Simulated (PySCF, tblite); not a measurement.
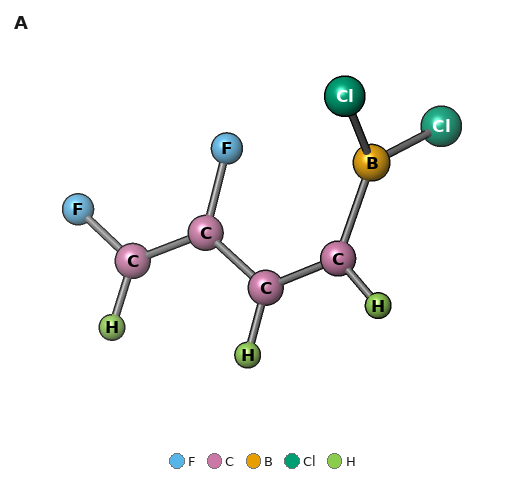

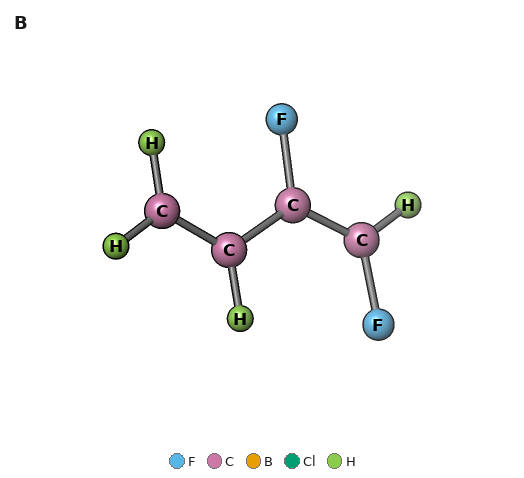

Two related species, optimised with GFN2-xTB; properties computed with PySCF 2.14.0. Both: charge 0, singlet.

**What are A and B?**

A is C4H3BCl2F2 (F/C=C(F)/C=C\B(Cl)Cl), B is C4H4F2 (C=C/C(F)=C\F).

Compare them. With PBE0/pcSseg-1: dipole moment (D), HOMO–LUMO gap (eV), HOMO energy (Kohn–Sham orbital) (eV).

```csv
quantity,A,B
dipole moment (D),3.27,0.35
HOMO–LUMO gap (eV),5.69,5.80
HOMO energy (Kohn–Sham orbital) (eV),−7.13,−6.92
```

Each is one conformer, and GFN2-xTB frequency runs at these geometries show minima.

The geometry is semi-empirical. Around B such bond lengths and angles can be off by a tenth of an ångström or more and by several degrees, and values that hang on the shape move with them.

Run times: 4 timed runs behind this (inputs of 10 to 12 atoms) needed 0.26 to 48 s of wall time each, on one thread of Arm Neoverse N1. The hosts were shared with other jobs, which can slow a run.
